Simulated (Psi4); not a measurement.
# ZrClF3 (SMILES [F][Zr]([F])([F])[Cl]): a chain of runs

Wanted: a series of 12 runs (PBE-D4/def2-SVP, PBE0-D4/def2-TZVP, PBE-D4/def2-TZVPP, r2SCAN-D4/def2-TZVPP, B3LYP-D4/def2-TZVPP, PBE0-D4/def2-TZVPP, wB97M-V/def2-TZVPP, CCSD(T)/def2-TZVPP, and more) of ZrClF3. 

The calculation is run with Psi4 1.11.

## 1. Starting point

The species is ZrClF3 (5 atoms), meant as a singlet with charge 0. SMILES: `[F][Zr]([F])([F])[Cl]`. The shape comes from GFN2-xTB, rattled, which is rough for such elements, and wasn't checked as a minimum. The run starts from this shape.

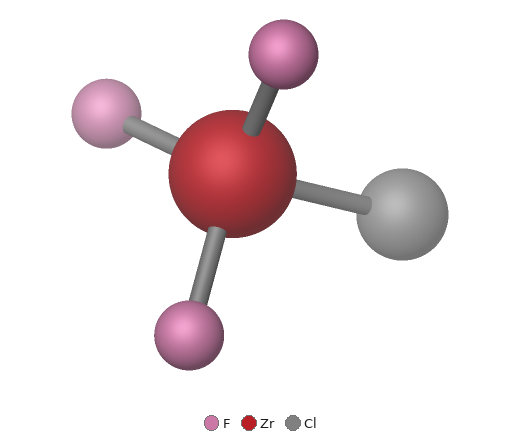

The structure, seen from a chosen angle (fluorine pink, zirconium red, chlorine grey).

## 2. A structure relaxation at PBE-D4/def2-SVP (density fitting, core potential) (run 1)

Contents of input.inp:

```
memory 4400 MB

molecule {
  0 1
  F     -0.728132    -0.490382     1.717168
  Zr     0.076761    -0.186288    -0.014997
  F      1.857899    -0.471194    -0.039877
  F     -0.933096    -0.981950    -1.415451
  Cl    -0.182829     2.006890    -0.355317
  symmetry c1
}

set basis def2-SVP
set scf_type df
set geom_maxiter 60
set max_force_g_convergence 0.0005

energy_value, wavefunction = optimize('pbe-d4', return_wfn=True)
```

Started as:

```console
psi4 input.inp input.out -n 2
```

input.out:

```text
Psi4 1.11 release

gradient() will perform analytic gradient computation.

   => Loading Basis Set <=

    Name: DEF2-SVP
    Role: ORBITAL
    Keyword: BASIS

    !!!  WARNING: ECP capability is in beta. Please check occupations closely.  !!!

   => PBE-D4(BJ,EEQ)ATM: Empirical Dispersion <=

        a1 =       0.385750
        a2 =       4.806885
       alp =      16.000000
        s6 =       1.000000
        s8 =       0.959481
        s9 =       1.000000
        ga =       3.000000
        gc =       2.000000
        wf =       6.000000

         ---------------------------------------------------------
                                   SCF
                              RKS Reference
                        2 Threads,   4196 MiB Core
         ---------------------------------------------------------

  ==> Geometry <==

    Molecular point group: c1
    Full point group: C1

    Geometry (in Angstrom), charge = 0, multiplicity = 1:

       Center              X                  Y                   Z               Mass
    ------------   -----------------  -----------------  -----------------  -----------------
         F           -0.751469098051    -0.581142963787     1.765547868549    18.998403162730
         ZR           0.053423901949    -0.277048963787     0.033382868549    89.904697700000
         F            1.834561901949    -0.561954963787     0.008502868549    18.998403162730
         F           -0.956433098051    -1.072710963787    -1.367071131451    18.998403162730
         CL          -0.206166098051     1.916129036213    -0.306937131451    34.968852682000

  Running in c1 symmetry.

  Rotational constants: A =      0.08923  B =      0.06353  C =      0.06273 [cm^-1]
  Rotational constants: A =   2675.15212  B =   1904.71643  C =   1880.69460 [MHz]
  Nuclear repulsion =  254.943630409728598

  Charge       = 0
  Multiplicity = 1
  Electrons    = 56
  Nalpha       = 28
  Nbeta        = 28

  ==> Algorithm <==

  SCF Algorithm Type is DF.
  DIIS enabled.
  MOM disabled.
  Fractional occupation disabled.
  Guess Type is SAD.
  Energy threshold   = 1.00e-08
  Density threshold  = 1.00e-08
  Integral threshold = 1.00e-12

  ==> Primary Basis <==

  Basis Set: DEF2-SVP
    Blend: DEF2-SVP
    Number of shells: 37
    Number of basis functions: 91
    Number of Cartesian functions: 100
    Spherical Harmonics?: true
    Max angular momentum: 3

  Core potential: DEF2-SVP
    Number of shells: 4
    Number of ECP primitives: 14
    Number of ECP core electrons: 28
    Max angular momentum: 3

  ==> DFT Potential <==

   => LibXC <=

    Version 7.1.2

   => Composite Functional: PBE-D4BJEEQATM <=

    PBE GGA Exchange-Correlation Functional

    Deriv               =              1
    GGA                 =           TRUE
    Meta                =          FALSE

    Exchange Hybrid     =          FALSE
    MP2 Hybrid          =          FALSE

   => Exchange Functionals <=

    1.0000     XC_GGA_X_PBE

   => Correlation Functionals <=

    1.0000     XC_GGA_C_PBE

   => LibXC Density Thresholds  <==

    XC_GGA_C_PBE:  1.00E-12
    XC_GGA_X_PBE:  1.00E-15

   => Molecular Quadrature <=

    Radial Scheme          =       TREUTLER
    Pruning Scheme         =           NONE
    Nuclear Scheme         =       TREUTLER

    Blocking Scheme        =         OCTREE
    BS radius alpha        =              1
    Pruning alpha          =              1
    Radial Points          =             75
    Spherical Points       =            302
    Total Points           =         109525
    Total Blocks           =            914
    Max Points             =            256
    Max Functions          =             88
    Weights Tolerance      =       1.00E-15

   => Loading Basis Set <=

    Name: (DEF2-SVP AUX)
    Role: JKFIT
    Keyword: DF_BASIS_SCF

  ==> Integral Setup <==

  DFHelper Memory: AOs need 0.041 GiB; user supplied 2.868 GiB.
  SCF_SUBTYPE=INCORE selected. In-core MEM_DF algorithm will be used.
  Using in-core AOs.

  ==> MemDFJK: Density-Fitted J/K Matrices <==

    J tasked:                   Yes
    K tasked:                    No
    wK tasked:                   No
    Memory [MiB]:              2936
    Algorithm:                 Core
    Schwarz Cutoff:           1E-12
    Mask sparsity (%):       4.8786
    Fitting Condition:        1E-10

   => Auxiliary Basis Set <=

  Basis Set: (DEF2-SVP AUX)
    Blend: DEF2-UNIVERSAL-JKFIT
    Number of shells: 162
    Number of basis functions: 614
    Number of Cartesian functions: 818
    Spherical Harmonics?: true
    Max angular momentum: 6

  Cached 100.0% of DFT collocation blocks in 0.206 [GiB].

  Minimum eigenvalue in the overlap matrix is 1.7166033658E-02.
  Reciprocal condition number of the overlap matrix is 4.6385671602E-03.
    Using symmetric orthogonalization.

  ==> Pre-Iterations <==

  SCF Guess: Superposition of Atomic Densities via on-the-fly atomic UHF (no occupation information).

   -------------------------
    Irrep   Nso     Nmo
   -------------------------
     A         91      91
   -------------------------
    Total      91      91
   -------------------------

  ==> Iterations <==

                           Total Energy        Delta E     RMS |[F,P]|

[... 1 line left out ...]
   @DF-RKS iter   1:  -806.01858644872732   -7.56542e-01   9.60671e-03 DIIS/ADIIS
[... 3 lines left out ...]
   @DF-RKS iter   5:  -806.28306583138874   -1.38607e-02   6.52546e-04 DIIS/ADIIS
[... 3 lines left out ...]
   @DF-RKS iter   9:  -806.28449144737499   -1.13995e-06   1.08609e-05 DIIS
[... 3 lines left out ...]
   @DF-RKS iter  13:  -806.28449186259229   -1.70530e-12   2.10747e-09 DIIS
[... 37 lines left out ...]
    Nuclear Repulsion Energy =            254.9436304097285984
[... 3 lines left out ...]
    Empirical Dispersion Energy =          -0.0042390938143894
[... 17 lines left out ...]
 Dipole Y            :        -17.8413020           17.5882972           -0.2530049
[... 130 lines left out ...]
	Measures of convergence in internal coordinates in au.
[... 95 lines left out ...]
    !!!  WARNING: ECP capability is in beta. Please check occupations closely.  !!!
[... 54 lines left out ...]
   @DF-RKS iter   2:  -806.24283099534819    4.61947e-02   3.97684e-03 DIIS/ADIIS
[... 3 lines left out ...]
   @DF-RKS iter   6:  -806.29559411424498   -5.98177e-06   2.27802e-05 DIIS
[... 3 lines left out ...]
   @DF-RKS iter  10:  -806.29559684257572   -3.99837e-10   4.57145e-08 DIIS
[... 14 lines left out ...]
  @DF-RKS Final Energy:  -806.29559684258243
[... 6 lines left out ...]
    DFT Exchange-Correlation Energy =     -65.1215431963748159
[... 17 lines left out ...]
 Dipole X            :          2.3406969           -2.3039656            0.0367313
[... 92 lines left out ...]
	                                 ==> Convergence Check <==
[... 78 lines left out ...]
    Weights Tolerance      =       1.00E-15
[... 34 lines left out ...]
   @DF-RKS iter   2:  -806.29595622771728    6.30114e-04   4.72330e-04 DIIS/ADIIS
[... 3 lines left out ...]
   @DF-RKS iter   6:  -806.29676412644903   -1.04145e-07   1.60955e-06 DIIS
[... 3 lines left out ...]
   @DF-RKS iter  10:  -806.29676413448090   -1.81899e-12   5.36729e-09 DIIS
[... 17 lines left out ...]
    Nuclear Repulsion Energy =            247.6209401250205815
[... 3 lines left out ...]
    Empirical Dispersion Energy =          -0.0040909390265572
[... 17 lines left out ...]
 Dipole Y            :        -18.0922218           17.7965750           -0.2956469
[... 93 lines left out ...]
	Measures of convergence in internal coordinates in au.
[... 113 lines left out ...]
                           Total Energy        Delta E     RMS |[F,P]|
[... 4 lines left out ...]
   @DF-RKS iter   3:  -806.29770499817528   -7.59727e-04   7.34676e-05 DIIS
[... 3 lines left out ...]
   @DF-RKS iter   7:  -806.29772103678545   -1.08344e-09   9.24830e-07 DIIS
[... 3 lines left out ...]
   @DF-RKS iter  11:  -806.29772103956054   -6.82121e-13   1.21413e-09 DIIS
[... 17 lines left out ...]
    Nuclear Repulsion Energy =            246.9194967452672245
[... 3 lines left out ...]
    Empirical Dispersion Energy =          -0.0040604153136225
[... 17 lines left out ...]
 Dipole Y            :        -16.8521688           16.6744520           -0.1777169
[... 93 lines left out ...]
	Measures of convergence in internal coordinates in au.
[... 96 lines left out ...]
                           Total Energy        Delta E     RMS |[F,P]|
[... 4 lines left out ...]
   @DF-RKS iter   3:  -806.29791742038594   -1.83241e-05   3.78342e-05 DIIS
[... 3 lines left out ...]
   @DF-RKS iter   7:  -806.29792160454167   -4.22006e-10   2.17495e-07 DIIS
[... 9 lines left out ...]
    Final Occupation by Irrep:
[... 11 lines left out ...]
    Two-Electron Energy =                 636.3055719095533505
[... 3 lines left out ...]
    Total Energy =                       -806.2979216047910995
[... 59 lines left out ...]
    Weights Tolerance      =       1.00E-15
[... 56 lines left out ...]
	  Convergence Criteria              o    5.00e-04 *             o             o             o
[... 92 lines left out ...]
   @DF-RKS iter   1:  -806.29787562117076    5.28458e-05   3.46896e-05 DIIS
[... 3 lines left out ...]
   @DF-RKS iter   5:  -806.29788165902119   -6.93733e-08   8.28573e-07 DIIS
[... 3 lines left out ...]
  Energy and wave function converged.
[... 26 lines left out ...]
    Final Occupation by Irrep:
              A
    DOCC [    28 ]
    NA   [    28 ]
    NB   [    28 ]

  @DF-RKS Final Energy:  -806.29788166297681

   => Energetics <=

    Nuclear Repulsion Energy =            246.9040897961094458
    One-Electron Energy =               -1624.4447193896144199
    Two-Electron Energy =                 636.3835154025441625
    DFT Exchange-Correlation Energy =     -65.1367163069124331
    Empirical Dispersion Energy =          -0.0040511651037008
    VV10 Nonlocal Energy =                  0.0000000000000000
    Total Energy =                       -806.2978816629768062

Computation Completed

Properties will be evaluated at   0.000000,   0.000000,   0.000000 [a0]

Properties computed using the SCF density matrix

 Multipole Moments:

 ------------------------------------------------------------------------------------
     Multipole            Electronic (a.u.)      Nuclear  (a.u.)        Total (a.u.)
 ------------------------------------------------------------------------------------

 L = 1.  Multiply by 2.5417464519 to convert [e a0] to [Debye]
 Dipole X            :          1.8132151           -1.7934933            0.0197219
 Dipole Y            :        -15.9070218           15.8356501           -0.0713718
 Dipole Z            :          2.3912698           -2.3895802            0.0016896
 Magnitude           :                                                    0.0740657

 ------------------------------------------------------------------------------------

	total time  =          2 seconds =       0.03 minutes

         ------------------------------------------------------------
                                   SCF GRAD
         ------------------------------------------------------------

  ==> Geometry <==

    Molecular point group: c1
    Full point group: C1

    Geometry (in Angstrom), charge = 0, multiplicity = 1:

       Center              X                  Y                   Z               Mass
    ------------   -----------------  -----------------  -----------------  -----------------
         F           -0.709138282758    -0.708177983396     1.728745379161    18.998403162730
         ZR           0.027939078200    -0.244544236008     0.036735562348    89.904697700000
         F            1.868226610302    -0.728870048652     0.010023919653    18.998403162730
         F           -0.891247770926    -1.215864078469    -1.316165638996    18.998403162730
         CL          -0.217347630094     2.070035585718    -0.324045356536    34.968852682000

  Nuclear repulsion =  246.904089796109446

   => Molecular Quadrature <=

    Radial Scheme          =       TREUTLER
    Pruning Scheme         =           NONE
    Nuclear Scheme         =       TREUTLER

    Blocking Scheme        =         OCTREE
    BS radius alpha        =              1
    Pruning alpha          =              1
    Radial Points          =             75
    Spherical Points       =            302
    Total Points           =         109562
    Total Blocks           =            899
    Max Points             =            256
    Max Functions          =             88
    Weights Tolerance      =       1.00E-15

  -Total Gradient:
     Atom            X                  Y                   Z
    ------   -----------------  -----------------  -----------------
       1       -0.000205325585    -0.000156027523     0.000509470675
       2        0.000385455925    -0.000001189751    -0.000663816522
       3       -0.000055761084    -0.000320312645     0.000265709602
       4       -0.000145181168     0.000216684369     0.000414045482
       5       -0.000192085603     0.000061301705     0.000127911898

	total time  =          1 seconds =       0.02 minutes

    			-----------------------------------------

    			 OPTKING 3.0: for geometry optimizations

    			        with contributions from

    			-----------------------------------------

	                            ===> Fragment 1 <==

	 Z (Atomic Numbers)          Masses                          Geom
	       9.000000            18.998403         -1.34007714 -1.33826244  3.26685531
	      40.000000            89.904698          0.05279721 -0.46212163  0.06942015
	       9.000000            18.998403          3.53043663 -1.37736477  0.01894246
	       9.000000            18.998403         -1.68421420 -2.29765011 -2.48719259
	      17.000000            34.968853         -0.41072749  3.91180033 -0.61235698

	 - Coordinate -           - BOHR/RAD -       - ANG/DEG -
	 R(1,2)           =         3.596014           1.902928
	 R(2,3)           =         3.596414           1.903140
	 R(2,4)           =         3.594808           1.902290
[... 18 lines of this table left out ...]
	 O(5,2,3,4)       =         0.932435          53.424617

	        --- Internal Coordinate Step in ANG or DEG, aJ/ANG or AJ/DEG ---
	-------------------------------------------------------------------------------
	           Coordinate      Previous         Force          Change          New
	           ----------      --------        ------          ------        ------
	               R(1,2)       1.90293       -0.00352       -0.00083       1.90210
	               R(2,3)       1.90314       -0.00049        0.00019       1.90333
	               R(2,4)       1.90229        0.00235        0.00097       1.90326
[... 18 lines of this table left out ...]
	           O(5,2,3,4)      53.42462        0.00001        0.14129      53.56591
	-------------------------------------------------------------------------------

	                                 ==> Convergence Check <==

	Measures of convergence in internal coordinates in au.

	Criteria marked as inactive (o), active & met (*), and active & unmet ( ).

	----------------------------------------------------------------------------------------------
	   Step    Total Energy     Delta E     Max Force     RMS Force      Max Disp      RMS Disp
	----------------------------------------------------------------------------------------------
	  Convergence Criteria              o    5.00e-04 *             o             o             o
	----------------------------------------------------------------------------------------------
	     6    -806.29788166    3.99e-05 o    4.27e-04 *    1.65e-04 o    3.66e-03 o    1.85e-03 o  ~
	----------------------------------------------------------------------------------------------

Next Geometry in Ang
	Fragment 1 (Ang)

	    F  -0.7102892943  -0.7073689049   1.7289840720
	   Zr   0.0268542906  -0.2448146777   0.0376410311
	    F   1.8679891859  -0.7265050182   0.0083086982
	    F  -0.8909653580  -1.2173137164  -1.3166981471
	   Cl  -0.2151568195   2.0685815563  -0.3229417886

    Final optimized geometry and variables:
    Molecular point group: c1
    Full point group: C1

    Geometry (in Angstrom), charge = 0, multiplicity = 1:

    F           -0.709138282758    -0.708177983396     1.728745379161
    ZR           0.027939078200    -0.244544236008     0.036735562348
    F            1.868226610302    -0.728870048652     0.010023919653
    F           -0.891247770926    -1.215864078469    -1.316165638996
    CL          -0.217347630094     2.070035585718    -0.324045356536

    Psi4 run time: 0:00:22.20

[set-up sections that repeat, and orbital energies of the middle runs, are left out above]
```

The script printed:

```text
Optimizer: Optimization complete!
```

Wall time 24 s (2 threads of AMD EPYC 7R43 (Zen 3), shared host); peak memory 0.6 GiB.

The path in brief:

```tsv
step	energy from the first frame kept (eV)	largest force (eV/Å)
0	0.0000	3.9533
1	-0.3022	0.7512
2	-0.3339	0.5472
3	-0.3600	0.3953
4	-0.3654	0.1018
5	-0.3644	0.0395
```

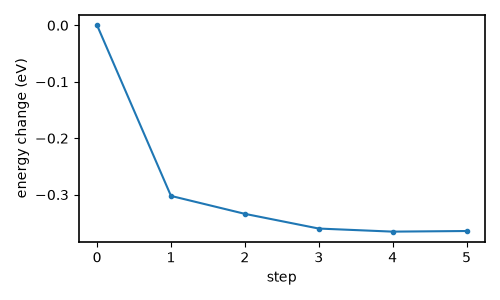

Energy along the run.

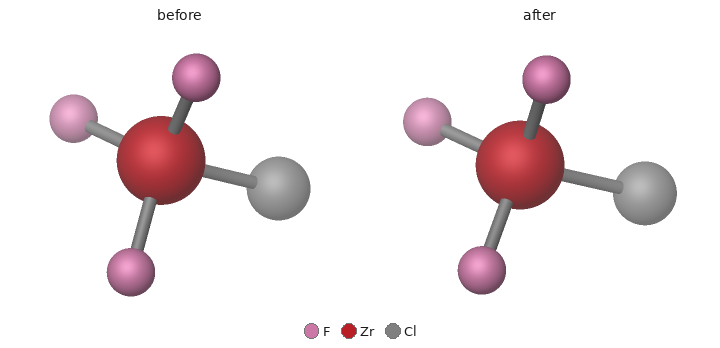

Before and after, at one scale.

After the run. Bond lengths: F1–Zr2 1.903 Å, Zr2–F3 1.903 Å, Zr2–F4 1.902 Å, Zr2–Cl5 2.355 Å. Angles: F1–Zr2–F3 109.0°, F1–Zr2–F4 108.7°, F1–Zr2–Cl5 109.6°, F3–Zr2–F4 109.1°, F3–Zr2–Cl5 110.4°, F4–Zr2–Cl5 110.0°.

(Part 1 of 3 ends here.)
